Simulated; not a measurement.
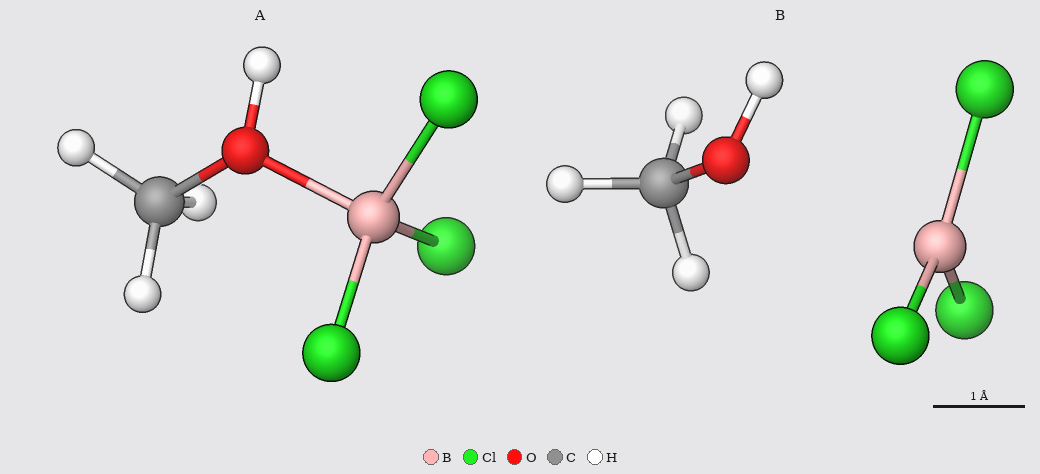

Two geometries of CH4BCl3O, drawn at one scale. One is the start of a relaxation, the other its converged end. A ball-and-stick model, seen at a tilt.

Computed with RKS B3LYP/def2-SVP. Set-up: no spin polarisation; force threshold 0.03 eV/Å; at most 50 steps.

Q: Which one is relaxed?

A: Structure A is the relaxed one. The run was meant to prepare an end point of a later path (reaction) calculation, from a guessed geometry; whether the relaxed structure still is that end point isn't judged here. The atom that moves furthest after the best rigid fit is an H atom (1.03 Å). Largest moves by element: H 1.03 Å, Cl 0.93 Å, B 0.66 Å, O 0.46 Å, C 0.33 Å. Some distances before and after: B–O 2.604 → 1.632 Å, B–Cl 1.754 → 1.833 Å, B–Cl 1.746 → 1.817 Å, C–O 1.417 → 1.449 Å. New bonds form, among them: B–O (2.60 → 1.63 Å). Bond angles that change, for instance: Cl–B–Cl 121.4° → 114.1°, Cl–B–Cl 118.4° → 113.5°, H–C–H 108.0° → 112.2°. Among other motions, groups turn about C–O by about 55°. After 14 accepted moves (15 points after the start) the energy has fallen by 9.31 kcal/mol. The largest force component goes from 0.96 to 0.029 eV/Å. The line search rejected the trial step at point 12 of the run, counted from 0.

Limits of the set-up: the start holds two separate molecules, 2.6 Å apart at their closest, whose relative position is a soft coordinate and is computed without a dispersion correction.

Cost: a run of the B3LYP/def2-SVP relaxation behind this (10 atoms in its input) took 58 s of wall time on 4 threads of Intel Xeon Platinum 8259CL (Skylake/Cascade Lake), with a peak memory of 0.32 GiB. Command: `dft run input.yaml --threads 4 --pin off --max-ram 5120MiB --backend cpu --events-out ev --progress --plain --runs-dir out`. The host was shared, so the time is rough. The program was a development build.
